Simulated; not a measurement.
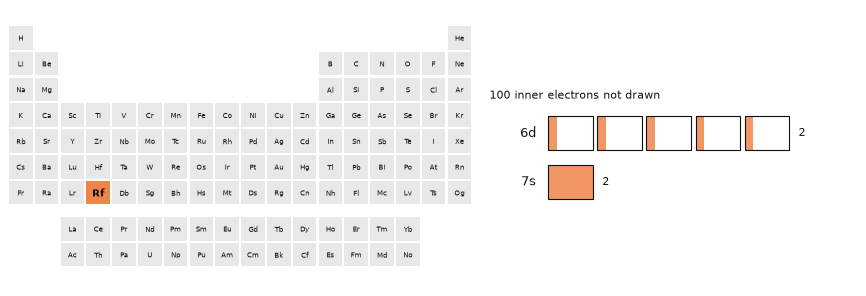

Fig. 1: Left, the place of rutherfordium in the periodic table; right, the outer shells as the input fills them: a box for each of the 2l + 1 orbitals, shaded by the share of the shell that is filled, with the electron count at the right.

## Atomic calculation, with input and output: Rf

The neutral rutherfordium atom in the configuration [Rn] 5f14 6d2 7s2. Computed at this level: scalar-relativistic Kohn-Sham, LDA (Slater exchange, Perdew-Wang correlation), spin-unpolarised, spherical densities, finite nucleus (the in-house radial solver).

### Key numbers

```tsv
quantity	value
outcome	converged
total energy	−38442.6694 hartree
kinetic energy	48060.2863 hartree
electron–nucleus energy	−99959.7082 hartree
Hartree energy	14031.3480 hartree
exchange–correlation energy	−574.595505 hartree
radius at density 0.001 e/bohr³	4.97 bohr
SCF iterations	15
hardware	1 CPU thread, shared host
```

### Input file
```
Z 104
configuration [Rn] 5f14 6d2 7s2
relativity scalar-relativistic
functional lda,pw
spin unpolarised
nucleus finite rms 5.9532 fm
c 137.035999084
```

Energies in input and log are in hartree, lengths in bohr (the nuclear radius in fm).

Launched within a batch (the task file carries these settings):
```bash
python <driver script> task.json out
```

### Output
```
1s      1   2.0000       -5789.21347449
2s      1   2.0000       -1137.68013553
2p      1   6.0000        -896.94651453
3s      1   2.0000        -298.11866084
3p      1   6.0000        -233.06645559
3d      1  10.0000        -187.03709260
4s      1   2.0000         -81.20433116
4p      1   6.0000         -60.07084482
4d      1  10.0000         -42.53983194
4f      1  14.0000         -25.26234418
5s      1   2.0000         -19.24998202
5p      1   6.0000         -12.35924340
5d      1  10.0000          -6.22468398
5f      1  14.0000          -0.64561523
6s      1   2.0000          -2.84409385
6p      1   6.0000          -1.23565913
6d      1   2.0000          -0.08596577
7s      1   2.0000          -0.22095471
Etot -38442.66938908268
Ekin 48060.2863102966
Encl -99959.70816728426
Eh 14031.347972684234
Exc -574.5955047792518
err 1.8561772612768434e-08
it 15
```

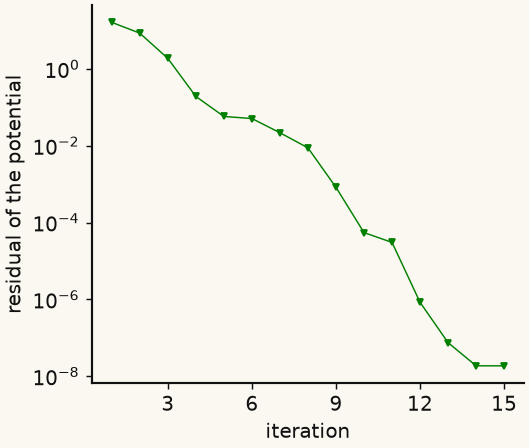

Fig. 2: Convergence: residual of the potential against the iteration. The residual falls almost steadily, with no more than small rises or pauses. It goes from 16 to 1.9×10⁻⁸ in 15 steps.

### Orbitals

```
orbital  occupation  energy (eV)  ⟨r⟩ (bohr)  outer maximum (bohr)
     1s           2    −157532.5     0.01125               0.00636
     2s           2     −30957.9     0.04715                0.0395
     2p           6     −24407.2     0.04577                0.0352
     3s           2      −8112.2      0.1222                 0.113
     3p           6      −6342.1      0.1295                 0.119
     3d          10      −5089.5      0.1187                0.0980
     4s           2      −2209.7      0.2617                 0.250
     4p           6      −1634.6      0.2878                 0.274
     4d          10      −1157.6      0.2971                 0.277
     4f          14     −687.423      0.2851                 0.235
     5s           2     −523.819      0.5249                 0.505
     5p           6     −336.312      0.5995                 0.569
     5d          10     −169.382      0.6880                 0.632
     6s           2      −77.392       1.141                  1.05
     6p           6      −33.624       1.460                  1.28
     5f          14      −17.568      0.9427                 0.742
     7s           2       −6.012       3.264                  2.74
     6d           2       −2.339       2.809                  1.95
```

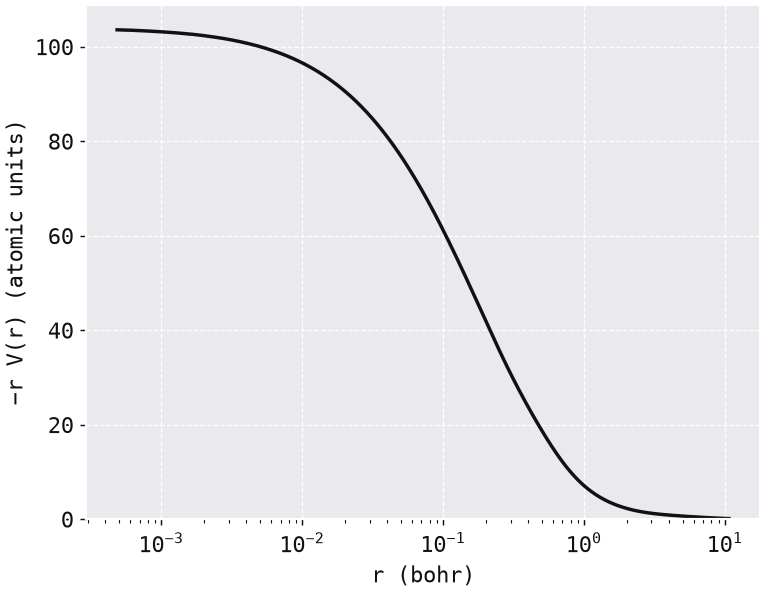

Fig. 3: The screened charge −r V(r) of the Kohn-Sham potential. Close to the nucleus it reaches 104, near the nuclear charge 104; inside the finite nucleus, left of the plot, it would fall to zero. It falls through 52, midway between the nuclear and the ionic charge, at r = 0.14 bohr, and stands at 0.16 at the end of the plot (r = 11 bohr); the net charge is 0. The exact potential would level off one unit above the net charge.

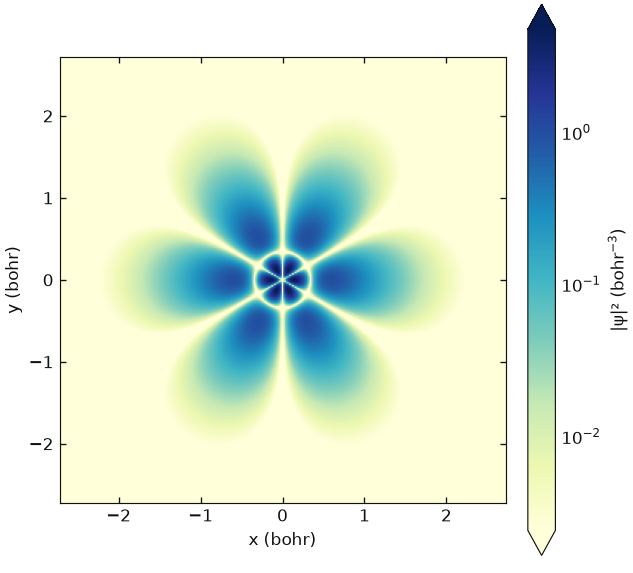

Fig. 4: The 5f(x(x²−3y²)) orbital. In the xy plane through the nucleus, the colour gives |ψ|² on a logarithmic scale. The radial function comes from the spherical calculation and is multiplied by a real spherical harmonic; the overall sign is chosen so that the largest lobe of P(r) is positive; at the scalar-relativistic level it is the large component. It has three nodal planes that hold the z axis and 1 radial node, at r = 0.343 bohr. The outermost maximum of P² lies at 0.742 bohr, ⟨r⟩ = 0.943 bohr, 90 % of the charge lies within 1.48 bohr, and the eigenvalue is −17.6 eV, with 14 electrons in the shell.

The run behind this took 0.21 s of wall time on one thread (processor not recorded).
